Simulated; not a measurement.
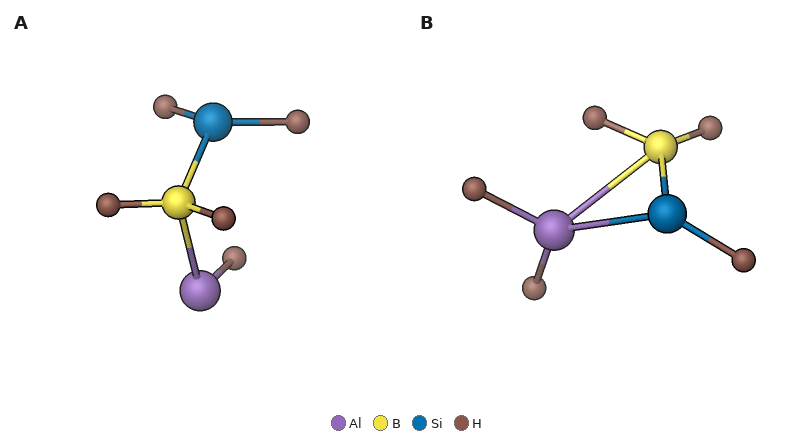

2 stationary structures of one formula. State: charge −1, singlet. Geometries: PBE-D4/def2-SVPD. Electronic energies: PBE-D4/def2-SVPD, without zero-point energy. No frequency run is at hand to confirm each as a minimum. Each is one conformer, not always the lowest.

**Which structure is the most stable?**

B is lowest (C1); A lies 6.2 kcal/mol above it (Cs).

Timing: of two timed runs behind this (inputs of 8 atoms), the shorter took 31 s of wall time and the longer 49 s, on 2 threads of Arm Neoverse V2. The hosts were shared with other jobs. The program was a development build.
